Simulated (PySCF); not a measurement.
# Single-point calculation of C$_{3}$H$_{7}$F

System: C$_{3}$H$_{7}$F, multiplicity 3.
Method: SVWN5/6-31G*, UKS (PySCF 2.14.0).

The geometry is that of the parent species in another charge or spin state. The geometry comes from this level: PBE0-D4/def2-TZVP.

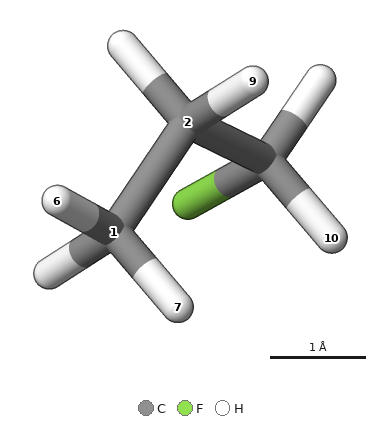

Fig. 1: The structure as given in the input (stick view, seen at a tilt; atoms are numbered from 1 in the order of the input). Bond lengths as drawn: C–C 1.51 to 1.52 Å, C–F 1.39 Å and C–H 1.09 to 1.10 Å.

Results in brief:

```tsv
quantity	value
outcome	converged
total energy	−216.249147 hartree
basis functions	70
⟨S²⟩	2.001
dipole moment	0.25 D
hardware	1 thread of Arm Neoverse V1, 24 GiB of memory available, shared host
wall time	2.8 min
peak memory	0.28 GiB
```

Notes:

Further notes kept with the run: occupied level above an empty one.

Input file (input.py):
```python
from pyscf import gto, dft

mol = gto.M(
    atom='''
C     -0.547321     2.353503    -0.290886
C      0.891365    -0.084830    -0.761767
C      0.015930    -2.237398     0.884637
F     -2.490149    -2.814369     0.377152
H     -2.564604     2.093401    -0.632907
H      0.118372     3.863658    -1.528845
H     -0.314583     2.988942     1.661882
H      0.714921    -0.655376    -2.742427
H      2.913013     0.187555    -0.403967
H      0.138290    -1.745899     2.892245
H      1.124765    -3.949206     0.544903
''',
    unit='bohr',
    max_memory=1860,
    basis='6-31g*',
    spin=2,
    verbose=3,
)

mf = dft.UKS(mol)
mf.xc = 'svwn'
mf.conv_tol = 1e-10
mf.grids.level = 5
mf.kernel()
if not mf.converged:
    mf = mf.newton().run(mf.mo_coeff, mf.mo_occ)

energy = mf.e_tot
print('E(%s) = %.9f' % ('SVWN5', energy))
```

Run as:
```bash
OMP_NUM_THREADS=1 python input.py
```

The program's output:
```
WARN: HOMO 0.0131113184090026 >= LUMO -0.357656600847377

WARN: HOMO 0.0604396739677595 >= LUMO -0.175926844311008

WARN: HOMO 0.0490335509671413 >= LUMO -0.273790176685329

WARN: HOMO 0.0471981537451214 >= LUMO -0.267987832761375

WARN: HOMO 0.0332964655284727 >= LUMO -0.294541094884935

WARN: HOMO 0.0417856856745904 >= LUMO -0.287407471605444

WARN: HOMO 0.0411379708880464 >= LUMO -0.288102696078363

WARN: HOMO 0.0379215058000582 >= LUMO -0.292760293804478

WARN: HOMO 0.03914296490872 >= LUMO -0.291223650741858

WARN: HOMO 0.0389078511705603 >= LUMO -0.291362465144186

WARN: HOMO 0.0389110491860425 >= LUMO -0.291898991459885

WARN: HOMO 0.0390518792452723 >= LUMO -0.291686391975445

WARN: HOMO 0.0389126678681597 >= LUMO -0.291783907434897

WARN: HOMO 0.0389871238386368 >= LUMO -0.29187835350406

WARN: HOMO 0.0388975959765165 >= LUMO -0.29206324153243

WARN: HOMO 0.0387182697029309 >= LUMO -0.292310943909209

WARN: HOMO 0.0388789359421695 >= LUMO -0.292069707011862

WARN: HOMO 0.0390148478920893 >= LUMO -0.291518838936867

WARN: HOMO 0.0388186195953049 >= LUMO -0.291889826944394

WARN: HOMO 0.0390957604166653 >= LUMO -0.291531827012857

WARN: HOMO 0.0377975221867692 >= LUMO -0.292917406616649

WARN: HOMO 0.038597288079294 >= LUMO -0.292275053556606

WARN: HOMO 0.0384719516693908 >= LUMO -0.292548631130792

WARN: HOMO 0.0388832796626577 >= LUMO -0.291863980363178

WARN: HOMO 0.037433371345803 >= LUMO -0.292194458824552

WARN: HOMO 0.039285026819122 >= LUMO -0.291029794760995

WARN: HOMO 0.0391741053805701 >= LUMO -0.291257668383547

WARN: HOMO 0.0383993802883551 >= LUMO -0.291194017590566

WARN: HOMO 0.0386187680938384 >= LUMO -0.291599273900328

WARN: HOMO 0.0383417946984514 >= LUMO -0.291806427384092

WARN: HOMO 0.0383052376252295 >= LUMO -0.291841492755735

WARN: HOMO 0.0384189114288187 >= LUMO -0.291795826371824

WARN: HOMO 0.0380621281408384 >= LUMO -0.292488421104327

WARN: HOMO 0.0386891456616087 >= LUMO -0.291949494727359

WARN: HOMO 0.0390538915198158 >= LUMO -0.291854859199413

WARN: HOMO 0.0389429749878767 >= LUMO -0.292024049598352

WARN: HOMO 0.0389344389947799 >= LUMO -0.292046853991802

WARN: HOMO 0.0392980574745607 >= LUMO -0.291618520554116

WARN: HOMO 0.0394673978461451 >= LUMO -0.291417281175653

WARN: HOMO 0.0384700874947823 >= LUMO -0.292465190721758

WARN: HOMO 0.038075366201026 >= LUMO -0.292490170197497

WARN: HOMO 0.0378592087028844 >= LUMO -0.292984349613733

WARN: HOMO 0.0380826138593644 >= LUMO -0.292629429668621

WARN: HOMO 0.0394339932349945 >= LUMO -0.291371065292385

WARN: HOMO 0.0390779270333854 >= LUMO -0.291759442526936

WARN: HOMO 0.0386236261633703 >= LUMO -0.292445059812028

WARN: HOMO 0.0391202958918284 >= LUMO -0.291602631255058

WARN: HOMO 0.0391225288889334 >= LUMO -0.291548754852948

WARN: HOMO 0.0395612454781409 >= LUMO -0.291128703756577

WARN: HOMO 0.0366921204188673 >= LUMO -0.293631777567912

SCF not converged.
SCF energy = -216.245921287072 after 50 cycles  <S^2> = 2.0007592  2S+1 = 3.0005061

WARN: HOMO 0.044974704355118 >= LUMO -0.276719426430876

WARN: HOMO 0.03915320660838744 > LUMO -0.2936071288083644 was found in the canonicalized orbitals.

converged SCF energy = -216.249146709484  <S^2> = 2.0008598  2S+1 = 3.0005731
E(SVWN5) = -216.249146709
```
